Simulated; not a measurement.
# Geometry relaxation of C2H6O (part 2 of 2)

C2H6O (disordered cell, 36 atoms in the cell); DFT PBE-D3(BJ), scalar-relativistic, plane waves, PAW, no spin polarisation; cutoff 420 eV, 1×1×1 k-mesh, Fermi–Dirac smearing of 0.02 eV. It belongs to a series of runs on one base structure; here: start relaxed.

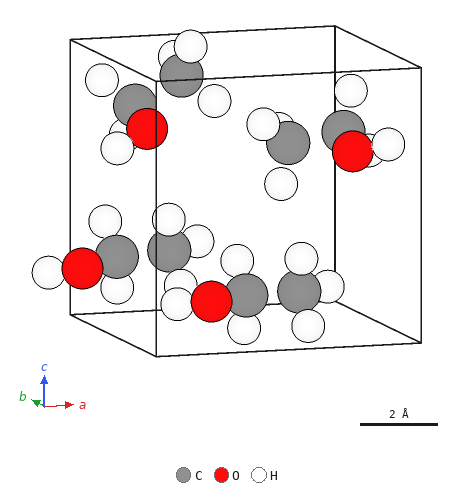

Figure 1. The geometry at step 1 of the log (spheres-only view of the cell of the calculation, seen slightly off an axis).

## What the program printed, continued
```
relax step   2: F+E_penalty+E_count = -4662.13252908 eV  Δ(F+E_penalty+E_count) = -2.682e-1 eV  max|allowed force component| = 1.659e-1 eV/Å  Δτ_max = 0.1949 Å  (9 SCF iters, accepted)
NSCF: frozen V_eff on 1 k-points
the band table was solved once a step of the walk had ended and its energy, with any forces and stress, was formed, with the checks that follow a solve (493 applications of the Hamiltonian). They found nothing against the state; the energy, forces and stress were not computed again (output.eigenvalues in the input reference)
WARN: The input density's exchange-correlation potential varies sharply where the density is thin. Do not read a vacuum level from v_tot or v_xc, or from such a field of the output density. On a cell that repeats whose density bears no net charge and no dipole along the vacuum's axis use v_es (v_loc + v_h of the components); under efield.dipole_correction with no amplitude use v_es + v_field, which holds any external_charges[].barrier, or the levels of the report's work_function block, which leave it out; under a non-zero efield.amplitude the vacuum is tilted and has no level; on a cell that repeats and bears such a dipole with no correction it is tilted too, and efield.dipole_correction with no amplitude gives each side of its ramp a level where efield: is served; in a cell that repeats whose density bears a net charge (total_charge, or a fill off its count) it is curved and has none; of a slab under crystal.periodic whose density bears no net charge use v_es, which has a level on each side, short of where the two are joined; of another it falls or rises all the way out and has none; of a slab beside external_charges read slab_vacuum_level instead, which it has where they leave it neutral. The grid or the basis barely resolves most such structure, and the values can differ between equally converged runs; as a rule a tighter scf.convergence.dr2_threshold does not remove it. Where the density itself ripples (under the LDA too) a higher basis.ecutwfc lessens it. The files hold the spikes' plane waves up to the density's cutoff. Files: v_tot and the like, and their columns of v_z.tsv (output.write_potential); v_xc and the like, and their columns of v_comp_z.tsv (output.write_potential_components); where files of the output density stand in their place, no point of their own thin density is over the threshold below, and this is of outcome.potential() and, of a run that writes arrays (npy), the arrays of these names. Measured: with its Gaussian average of σ = 0.25 Å subtracted twice, the exchange-correlation potential is over 0.1 eV at 69 of the grid points where the equally averaged density (valence and model cores) is under 1e-3 e/Å³, and 1.50 eV at the most among them, at an averaged density of 9.5e-4 e/Å³. See output.write_potential in the manual, Limitations
SCF converged after 9 iterations
Free energy (F): -4662.132529 eV
Harris-Foulkes:  -4662.132529 eV  (|F-HF|=1.38e-10)
Internal energy: -4662.132529 eV  (E = F + TS)
E sigma→0 (E₀):  -4662.132529 eV
Fermi energy:    0.215504 eV
--- Per-component energies (eV) ---
  E_band       = -689.850910
  E_kinetic    = 1768.258650
  E_local      = -5658.081444  (includes V_loc(G=0)·N_el)
  E_nonlocal   = 449.736017
  E_hartree    = 2048.272206
  E_xc         = -895.287694
  E_vxc        = -1130.143342  (∫ρ·V_xc dr)
  E_paw        = -1442.278419  (= ΣΔE_a)
  E_vpaw       = -216.142883  (= ΣTr[D̂ρ^β])
  E_aug_tail   = -0.022773  (compensation charges beyond the density's cutoff)
  E_ewald      = -931.411301
  E_disp       = -1.317772  (pairwise vdW)
  E_smearing   = -0.000000  (= −TS)
  E_closure    = -0.000000  (closes the sum)
  Σ components = -4662.132529   (vs F -4662.132529, Δ=0.00e0)
--- Forces (eV/Å), atoms counted from 1 ---
  atom   1  C     -0.12015204    -0.10376076    -0.01027187
  atom   2  C      0.14771984     0.02322271    -0.07364517
  atom   3  O     -0.16588793    -0.03103230     0.05242999
  atom   4  H     -0.01648835     0.00622956     0.00571137
  atom   5  H     -0.11926129    -0.01772447     0.05213687
  atom   6  H     -0.05333924     0.05940628     0.05799754
  atom   7  H     -0.02810108     0.03880157     0.04691985
  atom   8  H      0.05876158     0.03400992    -0.06187555
  atom   9  H      0.00511297     0.05621003     0.00211416
  atom  10  C      0.08364343    -0.08971469    -0.04115277
  atom  11  C     -0.06125974     0.07201038     0.00814682
  atom  12  O      0.02493385    -0.10969478     0.00142328
  atom  13  H      0.00889168     0.00337263     0.00425713
  atom  14  H      0.05610923    -0.02244769    -0.04436909
  atom  15  H      0.00910182     0.00036964     0.05312048
  atom  16  H      0.00735920     0.01916614     0.01083201
  atom  17  H      0.00567253     0.03074220    -0.04554147
  atom  18  H     -0.07528979     0.00353308    -0.00380331
  atom  19  C     -0.07682853     0.02663388    -0.08223940
  atom  20  C      0.11759569    -0.03447088    -0.00707425
  atom  21  O     -0.12046531     0.02709050     0.03772644
  atom  22  H     -0.01389684    -0.01659455    -0.00379118
  atom  23  H     -0.05298125     0.01914938     0.05543853
  atom  24  H      0.02362143    -0.02687211    -0.09062824
  atom  25  H      0.00710620     0.05887927    -0.03189548
  atom  26  H      0.01332979    -0.00795740     0.01468268
  atom  27  H      0.05551615     0.03713024    -0.09969965
  atom  28  C     -0.09760377    -0.10587717    -0.02223082
  atom  29  C      0.08633153     0.10226465     0.02372941
  atom  30  O     -0.09074411     0.03135989    -0.00571540
  atom  31  H      0.15424351     0.00745162     0.05247151
  atom  32  H      0.01971179     0.04333712     0.05111333
  atom  33  H      0.04289332    -0.02756333    -0.01760102
  atom  34  H      0.02547602     0.02173228     0.05637989
  atom  35  H      0.06025250    -0.04355518     0.10157533
  atom  36  H      0.07884541    -0.08483282    -0.04666259
  max |Σ_I F_I| component: 6.98e-5 eV/Å
--- Band table (eV) ---
  k-point 0: bands = ["-21.6359", "-21.5803", "-21.5476", "-21.4979", "-14.7801", "-14.7195", "-14.6022", "-14.5375", "-11.2738", "-11.2138", "-11.0715", "-10.8315", "-9.1872", "-8.9102", "-8.7559", "-8.6947", "-8.0198", "-7.7229", "-7.2164", "-6.8254", "-6.1506", "-6.0470", "-5.9129", "-5.7321", "-5.5533", "-5.3920", "-5.3217", "-5.2007", "-4.9779", "-4.9119", "-4.7208", "-4.6564", "-4.3631", "-4.1662", "-4.0280", "-3.7509", "-2.6061", "-2.4009", "-2.3124", "-2.0964", "2.5274", "3.6535", "4.0562", "4.1600", "4.5747", "4.7262", "5.0180", "5.6357", "5.8911", "6.0025", "6.1306", "6.3408", "6.4412", "6.6728", "6.7901", "7.0983", "7.2425", "7.4012", "7.7948", "7.9321", "8.0680", "8.1275", "8.2382", "8.4197", "8.5172", "8.7406", "8.8539", "9.1296", "9.2740", "9.5640", "9.8705", "9.8947", "9.9969", "10.0955", "10.3263", "10.6318"]
--- Relaxed structure (2 steps of the walk, 2 accepted, 0 SCFs on fresh bases) ---
  F+E_penalty+E_count = -4662.13252908 eV   max|allowed force component| = 1.659e-1 eV/Å
  atoms:
    - { symbol: C, position: [0.20687384038398487, 0.5207441595714658, 0.3043531699333074] }
    - { symbol: C, position: [0.04907371837938188, 0.6518778605252018, 0.27684874719702374] }
    - { symbol: O, position: [-0.1134413062461117, 0.544506079265447, 0.24957323905297366] }
    - { symbol: H, position: [-0.21371020719514344, 0.6284224210560904, 0.22596474018626392] }
    - { symbol: H, position: [0.03509073547562737, 0.7447356873798673, 0.39493384742955306] }
    - { symbol: H, position: [0.07686433148326034, 0.7381677604825337, 0.15690695869206536] }
    - { symbol: H, position: [0.3366446382518497, 0.5940859719117674, 0.3227257072968156] }
    - { symbol: H, position: [0.18470971673126182, 0.4338501999866592, 0.4250767789802628] }
    - { symbol: H, position: [0.21924568517003584, 0.4337089853682315, 0.18260084837659352] }
    - { symbol: C, position: [0.5927225357159448, 0.28607910891234933, 0.7001072920601966] }
    - { symbol: C, position: [0.7686786124380227, 0.1871590677571821, 0.7487478135632145] }
    - { symbol: O, position: [0.7450603209774186, -0.003599828848112567, 0.7097475237700829] }
    - { symbol: H, position: [0.8586363958538871, -0.0660174088236131, 0.7400480412554664] }
    - { symbol: H, position: [0.8835540476818767, 0.24284493715496117, 0.6674946814215527] }
    - { symbol: H, position: [0.80213036118287, 0.20835093043238997, 0.8947654899414681] }
    - { symbol: H, position: [0.6038785688984849, 0.43295890361700906, 0.729436977859704] }
    - { symbol: H, position: [0.5617605976575685, 0.2689853470934488, 0.5542910136792719] }
    - { symbol: H, position: [0.4776962886092366, 0.2312106892332096, 0.7795994851724897] }
    - { symbol: C, position: [0.32927375823656235, 0.7173443321583424, 0.8776455676976407] }
    - { symbol: C, position: [0.14628216325299057, 0.6947353079006509, 0.7835582864228737] }
    - { symbol: O, position: [0.12529102503138265, 0.5058355709081845, 0.7355447871884645] }
    - { symbol: H, position: [0.007303397912520533, 0.4913670494916073, 0.6757060760130971] }
    - { symbol: H, position: [0.034490846088012776, 0.7370570580237429, 0.8767355587181571] }
    - { symbol: H, position: [0.1410421278850893, 0.7835199914492256, 0.6613073531890725] }
    - { symbol: H, position: [0.3455983502214181, 0.8591704804403925, 0.9225027137051879] }
    - { symbol: H, position: [0.33753407713332273, 0.628726515018228, 0.9984099969355866] }
    - { symbol: H, position: [0.44157682153576644, 0.6818997576523406, 0.7845491490332426] }
    - { symbol: C, position: [0.5510497533100177, -0.002096465116792781, 0.21672553629540786] }
    - { symbol: C, position: [0.39514383060465735, 0.13129451207031945, 0.18816034190064815] }
    - { symbol: O, position: [0.2234079709272074, 0.03588857499044767, 0.19008832479953436] }
    - { symbol: H, position: [0.12613941977140242, 0.12554476820280705, 0.17383553824850245] }
    - { symbol: H, position: [0.3982125746254948, 0.23334518896720632, 0.2985464011456675] }
    - { symbol: H, position: [0.4113736969763332, 0.20580795724151732, 0.05766477492046931] }
    - { symbol: H, position: [0.6814222944261267, 0.07224775080404507, 0.21931859140250037] }
    - { symbol: H, position: [0.5339887382701486, -0.07332259235749972, 0.3478841293959732] }
    - { symbol: H, position: [0.5559571723420909, -0.10288492992085302, 0.10584881711966893] }
```

## Trajectory as extended XYZ (Å, eV, eV/Å), 2 frames, from step=1 to step=2
```
36
Lattice="7.2936 0.0000 0.0000 0.0000 7.2936 0.0000 0.0000 0.0000 7.2936" Properties=species:S:1:pos:R:3:forces:R:3 step=1 energy=-4661.86428
C     1.5779    3.7519    2.1657   -0.3195   0.2161   0.0077
C     0.4488    4.7232    1.9058    0.2536   0.0283   0.0646
O    -0.7449    3.9532    1.7717   -0.5091  -0.0712  -0.0589
H    -1.4765    4.5699    1.6044    0.0538  -0.0866   0.0160
H     0.3646    5.4371    2.7375   -0.0554   0.0802   0.0543
H     0.6488    5.3005    0.9919   -0.0758  -0.0241   0.3419
H     2.5265    4.2837    2.2785    0.0766  -0.0157   0.0753
H     1.3812    3.1857    3.0782    0.0766  -0.0504   0.1337
H     1.6651    3.0492    1.3347   -0.0854   0.2158  -0.0896
C     4.3133    2.0958    5.1316    0.1938   0.0017  -0.0374
C     5.6043    1.3835    5.4665   -0.2992   0.0668   0.0004
O     5.4089    0.0008    5.1738    0.2207  -0.2608   0.0031
H     6.2343   -0.4651    5.3862   -0.0240  -0.0273  -0.0162
H     6.4307    1.7982    4.8720    0.1718  -0.0200  -0.1395
H     5.8528    1.5294    6.5274    0.0671   0.0124   0.1784
H     4.3990    3.1666    5.3354   -0.0533   0.0923   0.0175
H     4.0728    1.9567    4.0758   -0.0311   0.0381  -0.1368
H     3.4957    1.6882    5.7292   -0.1709   0.0073   0.0418
C     2.3964    5.2211    6.5361   -0.1099   0.1554  -0.2532
C     1.0695    5.0764    5.8260    0.4105  -0.0081  -0.1166
O     0.9549    3.7121    5.4241   -0.2878  -0.0770  -0.0433
H     0.1043    3.6099    4.9665    0.0140  -0.0658   0.0016
H     0.2473    5.3581    6.4991   -0.2126  -0.0024   0.0832
H     1.0307    5.7470    4.9559    0.0659   0.0790  -0.1983
H     2.5448    6.2512    6.8710   -0.1341  -0.0971  -0.1077
H     2.4295    4.5604    7.4046    0.0742   0.0114  -0.0092
H     3.2120    4.9489    5.8632    0.1399   0.0026  -0.1770
C     3.9464    0.0345    1.5276    0.0852   0.0441  -0.0220
C     2.8016    1.0024    1.3314    0.4773  -0.3178   0.1833
O     1.5976    0.2368    1.3446   -0.3980   0.2819   0.0058
H     0.8559    0.8513    1.2190    0.0368   0.0019   0.0491
H     2.7988    1.7532    2.1343    0.1008  -0.2106  -0.0170
H     2.9170    1.5368    0.3777   -0.0368   0.0509  -0.0947
H     4.9034    0.5632    1.5269    0.0687   0.0505   0.0573
H     3.8343   -0.4889    2.4791    0.0373  -0.0587   0.2374
H     3.9524   -0.7050    0.7246    0.1777  -0.0438  -0.0352
36
Lattice="7.2936 0.0000 0.0000 0.0000 7.2936 0.0000 0.0000 0.0000 7.2936" Properties=species:S:1:pos:R:3:forces:R:3 step=2 energy=-4662.13253
C     1.5089    3.7981    2.2198   -0.1202  -0.1038  -0.0103
C     0.3579    4.7546    2.0192    0.1477   0.0232  -0.0736
O    -0.8274    3.9714    1.8203   -0.1659  -0.0310   0.0524
H    -1.5587    4.5835    1.6481   -0.0165   0.0062   0.0057
H     0.2559    5.4318    2.8805   -0.1193  -0.0177   0.0521
H     0.5606    5.3839    1.1444   -0.0533   0.0594   0.0580
H     2.4554    4.3330    2.3538   -0.0281   0.0388   0.0469
H     1.3472    3.1643    3.1004    0.0588   0.0340  -0.0619
H     1.5991    3.1633    1.3318    0.0051   0.0562   0.0021
C     4.3231    2.0866    5.1063    0.0836  -0.0897  -0.0412
C     5.6065    1.3651    5.4611   -0.0613   0.0720   0.0081
O     5.4342   -0.0263    5.1766    0.0249  -0.1097   0.0014
H     6.2626   -0.4815    5.3976    0.0089   0.0034   0.0043
H     6.4443    1.7712    4.8685    0.0561  -0.0224  -0.0444
H     5.8504    1.5196    6.5261    0.0091   0.0004   0.0531
H     4.4045    3.1578    5.3202    0.0074   0.0192   0.0108
H     4.0973    1.9619    4.0428    0.0057   0.0307  -0.0455
H     3.4841    1.6864    5.6861   -0.0753   0.0035  -0.0038
C     2.4016    5.2320    6.4012   -0.0768   0.0266  -0.0822
C     1.0669    5.0671    5.7150    0.1176  -0.0345  -0.0071
O     0.9138    3.6894    5.3648   -0.1205   0.0271   0.0377
H     0.0533    3.5839    4.9284   -0.0139  -0.0166  -0.0038
H     0.2516    5.3758    6.3946   -0.0530   0.0191   0.0554
H     1.0287    5.7147    4.8233    0.0236  -0.0269  -0.0906
H     2.5207    6.2665    6.7284    0.0071   0.0589  -0.0319
H     2.4619    4.5857    7.2820    0.0133  -0.0080   0.0147
H     3.2207    4.9735    5.7222    0.0555   0.0371  -0.0997
C     4.0192   -0.0153    1.5807   -0.0976  -0.1059  -0.0222
C     2.8820    0.9576    1.3724    0.0863   0.1023   0.0237
O     1.6295    0.2618    1.3864   -0.0907   0.0314  -0.0057
H     0.9200    0.9157    1.2679    0.1542   0.0075   0.0525
H     2.9044    1.7019    2.1775    0.0197   0.0433   0.0511
H     3.0004    1.5011    0.4206    0.0429  -0.0276  -0.0176
H     4.9700    0.5269    1.5996    0.0255   0.0217   0.0564
H     3.8947   -0.5348    2.5373    0.0603  -0.0436   0.1016
H     4.0549   -0.7504    0.7720    0.0788  -0.0848  -0.0467
```

## Results in brief

```json
{"quantity": "outcome", "value": "converged"}
{"quantity": "electrons treated", "value": "80"}
{"quantity": "free energy", "value": "−4662.1325 eV"}
{"quantity": "Fermi energy", "value": "0.216 eV"}
{"quantity": "gap on the k-point mesh", "value": "4.62 eV"}
{"quantity": "final volume", "value": "388.00 Å³"}
{"quantity": "largest force (length of the vector) at the end", "value": "0.177 eV/Å"}
{"quantity": "hardware", "value": "1 thread of AMD EPYC (Zen 4), 16 GiB of memory available, shared host"}
{"quantity": "wall time", "value": "4.9 s"}
{"quantity": "peak memory", "value": "0.46 GiB"}
```

## Remarks

Warnings of the run: the exchange-correlation potential is rough where the density is thin. The input asks for low accuracy. The k-point mesh may be coarse for a cell of this size, so the results may not be converged.
